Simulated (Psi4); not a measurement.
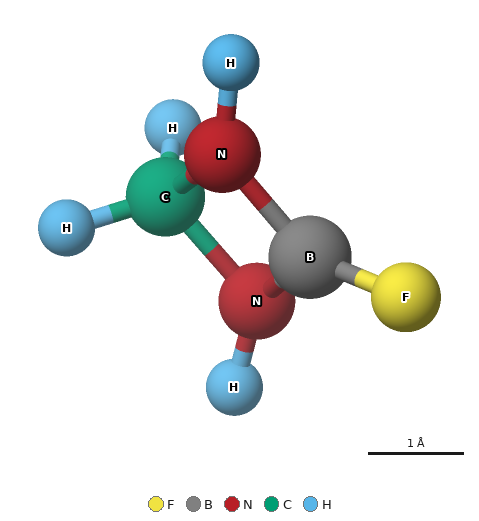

The input geometry (ball-and-stick view, seen at a tilt). Bond lengths as drawn: B–F 1.32 Å, B–N 1.43 Å, C–H 1.10 Å, C–N 1.46 Å and H–N 1.00 Å.

CH$_{4}$BFN$_{2}$: single-point calculation

System: CH$_{4}$BFN$_{2}$.
Method: PBE0/6-311+G**, RKS (Psi4 1.11).

The geometry comes from this level: PBE0-D4/def2-TZVP.

What the program printed
```
=> Loading Basis Set <=

    Name: 6-311+G**
    Role: ORBITAL
    Keyword: BASIS

         ---------------------------------------------------------
                                   SCF
                              RKS Reference
                        1 Threads,   1525 MiB Core
         ---------------------------------------------------------

  ==> Geometry <==

    Molecular point group: c1
    Full point group: C1

    Geometry (in Angstrom), charge = 0, multiplicity = 1:

       Center              X                  Y                   Z               Mass
    ------------   -----------------  -----------------  -----------------  -----------------
         F            1.364796505230    -0.079085452674     1.132459383647    18.998403162730
         B            0.347796505230    -0.020185452674     0.288559383647    11.009305360000
         N            0.243896505230     0.362714547326    -1.083440616353    14.003074004430
         C           -1.187103494770     0.068814547326    -0.985040616353    12.000000000000
         N           -1.043203494770    -0.316385452674     0.420259383647    14.003074004430
         H            0.789996505230     0.172214547326    -1.904140616353     1.007825032230
         H           -1.519403494770    -0.753985452674    -1.627440616353     1.007825032230
         H           -1.821403494770     0.947514547326    -1.144740616353     1.007825032230
         H           -1.735603494770    -0.117485452674     1.119459383647     1.007825032230

  Running in c1 symmetry.

  Rotational constants: A =      0.41992  B =      0.15241  C =      0.11492 [cm^-1]
  Rotational constants: A =  12588.89707  B =   4569.00941  C =   3445.06840 [MHz]
  Nuclear repulsion =  166.036321794601918

  Charge       = 0
  Multiplicity = 1
  Electrons    = 38
  Nalpha       = 19
  Nbeta        = 19

  ==> Algorithm <==

  SCF Algorithm Type is DF.
  DIIS enabled.
  MOM disabled.
  Fractional occupation disabled.
  Guess Type is HUCKEL.
  Energy threshold   = 1.00e-06
  Density threshold  = 1.00e-06
  Integral threshold = 1.00e-12

  ==> Primary Basis <==

  Basis Set: 6-311+G**
    Blend: 6-311+G**
    Number of shells: 66
    Number of basis functions: 134
    Number of Cartesian functions: 139
    Spherical Harmonics?: true
    Max angular momentum: 2

  ==> DFT Potential <==

   => LibXC <=

    Version 7.1.2

   => Composite Functional: PBE0 <=

    PBE0 Hyb-GGA Exchange-Correlation Functional

    Deriv               =              1
    GGA                 =           TRUE
    Meta                =          FALSE

    Exchange Hybrid     =           TRUE
    MP2 Hybrid          =          FALSE

   => Exchange Functionals <=

    0.7500   Perdew, Burke & Ernzerhof

   => Exact (HF) Exchange <=

    0.2500               HF

   => Correlation Functionals <=

    1.0000   Perdew, Burke & Ernzerhof

   => LibXC Density Thresholds  <==

    XC_HYB_GGA_XC_PBEH:  1.00E-15

   => Molecular Quadrature <=

    Radial Scheme          =       TREUTLER
    Pruning Scheme         =           NONE
    Nuclear Scheme         =       TREUTLER

    Blocking Scheme        =         OCTREE
    BS radius alpha        =              1
    Pruning alpha          =              1
    Radial Points          =             75
    Spherical Points       =            302
    Total Points           =         194502
    Total Blocks           =           1500
    Max Points             =            256
    Max Functions          =            134
    Weights Tolerance      =       1.00E-15

   => Loading Basis Set <=

    Name: (6-311+G** AUX)
    Role: JKFIT
    Keyword: DF_BASIS_SCF

  ==> Integral Setup <==

  DFHelper Memory: AOs need 0.091 GiB; user supplied 0.495 GiB.
  SCF_SUBTYPE=INCORE selected. In-core MEM_DF algorithm will be used.
  Using in-core AOs.

  ==> MemDFJK: Density-Fitted J/K Matrices <==

    J tasked:                   Yes
    K tasked:                   Yes
    wK tasked:                   No
    Memory [MiB]:               506
    Algorithm:                 Core
    Schwarz Cutoff:           1E-12
    Mask sparsity (%):       1.8155
    Fitting Condition:        1E-10

   => Auxiliary Basis Set <=

  Basis Set: (6-311+G** AUX)
    Blend: HEAVY-AUG-CC-PVTZ-JKFIT
    Number of shells: 190
    Number of basis functions: 640
    Number of Cartesian functions: 795
    Spherical Harmonics?: true
    Max angular momentum: 4

  Cached 100.0% of DFT collocation blocks in 0.623 [GiB].

  Minimum eigenvalue in the overlap matrix is 1.9819850822E-04.
  Reciprocal condition number of the overlap matrix is 1.9847283940E-05.
    Using symmetric orthogonalization.

  ==> Pre-Iterations <==

   -------------------------------------------------------
    Irrep   Nso     Nmo     Nalpha   Nbeta   Ndocc  Nsocc
   -------------------------------------------------------
     A        134     134      19      19      19       0
   -------------------------------------------------------
    Total     134     134      19      19      19       0
   -------------------------------------------------------

  ==> Iterations <==

                           Total Energy        Delta E     RMS |[F,P]|

   @DF-RKS iter   1:  -273.31033925412578   -2.73310e+02   1.47529e-02 DIIS/ADIIS
   @DF-RKS iter   2:  -274.00816267868129   -6.97823e-01   8.77404e-03 DIIS/ADIIS
   @DF-RKS iter   3:  -274.38678484752802   -3.78622e-01   5.39405e-03 DIIS/ADIIS
   @DF-RKS iter   4:  -274.57544584517109   -1.88661e-01   1.18763e-03 DIIS/ADIIS
   @DF-RKS iter   5:  -274.58163386830614   -6.18802e-03   4.10411e-04 DIIS/ADIIS
   @DF-RKS iter   6:  -274.58266937409616   -1.03551e-03   7.45066e-05 DIIS
   @DF-RKS iter   7:  -274.58270578519944   -3.64111e-05   2.65319e-05 DIIS
   @DF-RKS iter   8:  -274.58271081667743   -5.03148e-06   4.59012e-06 DIIS
   @DF-RKS iter   9:  -274.58271096667812   -1.50001e-07   1.69000e-06 DIIS
   @DF-RKS iter  10:  -274.58271098948205   -2.28039e-08   2.53158e-07 DIIS
  Energy and wave function converged.

  ==> Post-Iterations <==

   Electrons on quadrature grid:
      Ntotal   =   38.0000054420 ; deviation = 5.442e-06

    Orbital Energies [Eh]
    ---------------------

    Doubly Occupied:

       1A    -24.762125     2A    -14.371213     3A    -14.371200
       4A    -10.290062     5A     -6.832089     6A     -1.236130
       7A     -0.996847     8A     -0.843240     9A     -0.668941
      10A     -0.602208    11A     -0.550347    12A     -0.509095
      13A     -0.489188    14A     -0.458739    15A     -0.435874
      16A     -0.398333    17A     -0.396585    18A     -0.286376
      19A     -0.273014

    Virtual:

      20A      0.005054    21A      0.020501    22A      0.028730
      23A      0.039134    24A      0.067327    25A      0.068531
      26A      0.073210    27A      0.088784    28A      0.089461
      29A      0.114445    30A      0.141538    31A      0.149076
      32A      0.159218    33A      0.160959    34A      0.176023
      35A      0.186643    36A      0.211014    37A      0.219686
      38A      0.238961    39A      0.246666    40A      0.248905
      41A      0.281442    42A      0.281961    43A      0.295222
      44A      0.320933    45A      0.327175    46A      0.353831
      47A      0.375667    48A      0.384444    49A      0.463150
      50A      0.473412    51A      0.508487    52A      0.525144
      53A      0.556787    54A      0.588745    55A      0.614519
      56A      0.618132    57A      0.646862    58A      0.650794
      59A      0.692409    60A      0.735005    61A      0.776578
      62A      0.794677    63A      0.823906    64A      0.872169
      65A      0.886285    66A      0.921715    67A      0.949324
      68A      0.959443    69A      1.056374    70A      1.130659
      71A      1.149235    72A      1.212075    73A      1.252206
      74A      1.306812    75A      1.340103    76A      1.380569
      77A      1.391432    78A      1.497792    79A      1.510994
      80A      1.565902    81A      1.580567    82A      1.615053
      83A      1.630843    84A      1.689149    85A      1.753406
      86A      1.765561    87A      1.796342    88A      1.909927
      89A      1.921198    90A      1.967999    91A      1.997952
      92A      2.012447    93A      2.108392    94A      2.176701
      95A      2.245957    96A      2.318722    97A      2.405030
      98A      2.459699    99A      2.536294   100A      2.543943
     101A      2.564411   102A      2.580817   103A      2.643963
     104A      2.657673   105A      2.763585   106A      2.785699
     107A      2.793624   108A      2.834900   109A      2.851931
     110A      2.861616   111A      3.197419   112A      3.289861
     113A      3.370288   114A      3.668329   115A      3.733346
     116A      3.819321   117A      3.822567   118A      3.976305
     119A      4.018940   120A      4.079383   121A      4.139227
     122A      4.361431   123A      4.623855   124A      4.732590
     125A      4.852448   126A      5.082020   127A      6.355795
     128A      6.390939   129A      6.611495   130A     14.939408
     131A     23.942631   132A     35.693715   133A     35.717732
     134A     66.953468

    Final Occupation by Irrep:
              A
    DOCC [    19 ]
    NA   [    19 ]
    NB   [    19 ]

  @DF-RKS Final Energy:  -274.58271098948205

   => Energetics <=

    Nuclear Repulsion Energy =            166.0363217946019176
    One-Electron Energy =                -704.6843440419550006
    Two-Electron Energy =                 290.7090640205248633
    DFT Exchange-Correlation Energy =     -26.6437527626538397
    Empirical Dispersion Energy =           0.0000000000000000
    VV10 Nonlocal Energy =                  0.0000000000000000
    Total Energy =                       -274.5827109894820524

Computation Completed

Properties will be evaluated at   0.000000,   0.000000,   0.000000 [a0]

Properties computed using the SCF density matrix

 Multipole Moments:

 ------------------------------------------------------------------------------------
     Multipole            Electronic (a.u.)      Nuclear  (a.u.)        Total (a.u.)
 ------------------------------------------------------------------------------------

 L = 1.  Multiply by 2.5417464519 to convert [e a0] to [Debye]
 Dipole X            :          4.9257194           -5.6352253           -0.7095058
 Dipole Y            :         -0.2853712            0.3264555            0.0410842
 Dipole Z            :          4.0871547           -4.6760204           -0.5888657
 Magnitude           :                                                    0.9229568

 ------------------------------------------------------------------------------------

	total time  =          9 seconds =       0.15 minutes
```

Standard output
```
pbe0 energy: -274.5827109895 Eh
```

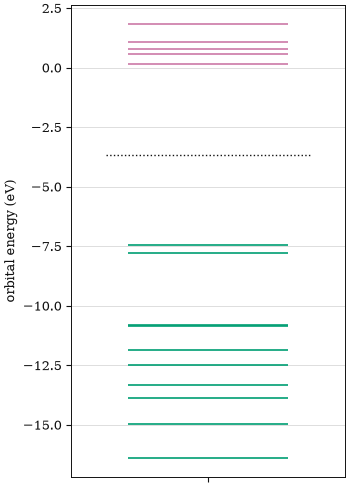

Orbital energies near the frontier; the dotted line parts filled from empty levels, and levels within 0.02 eV of each other stand side by side. Highest filled −7.43 eV, lowest empty 0.14 eV, 7.57 eV apart.

This output came from the following input.

Input file (calc.py)
```python
import psi4

psi4.set_memory(1600000000)
psi4.set_num_threads(1)
psi4.core.set_output_file('ch4bfn2.out', False)

mol = psi4.geometry("""
F      1.881300    -0.113600     1.551000
B      0.864300    -0.054700     0.707100
N      0.760400     0.328200    -0.664900
C     -0.670600     0.034300    -0.566500
N     -0.526700    -0.350900     0.838800
H      1.306500     0.137700    -1.485600
H     -1.002900    -0.788500    -1.208900
H     -1.304900     0.913000    -0.726200
H     -1.219100    -0.152000     1.538000
units angstrom
symmetry c1
""")

psi4.set_options(dict(basis='6-311+G**', scf_type='df', guess='huckel'))

e, wfn = psi4.energy("pbe0", return_wfn=True)
print(f'pbe0 energy: {e:.10f} Eh')
```

Run as:
```bash
python calc.py
```

Summary

- outcome: converged
- total energy: −274.582711 hartree
- basis functions: 134
- HOMO: −7.43 eV
- LUMO: 0.14 eV
- dipole moment: 2.35 D
- hardware: 1 thread of Intel Xeon @ 2.90GHz (Ice Lake), 16 GiB of memory available, shared host
- wall time: 11 s
- peak memory: 0.94 GiB
